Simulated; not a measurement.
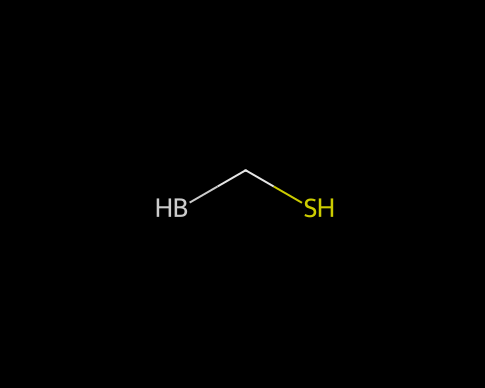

Figure made from data computed with an electronic-structure code.

2D structure. Charge 0, doublet.

> Give its SMILES.

[BH]CS

> What is the molecular formula?

CH4BS.

> An optimisation with PBE0-D4/def2-TZVP gave a structure of which point group?

Cs.

The PBE0-D4/def2-TZVP relaxation behind this (7 atoms in its input) took 24 s of wall time on 2 threads of Arm Neoverse V2. The host was shared with other jobs. The program was a development build.
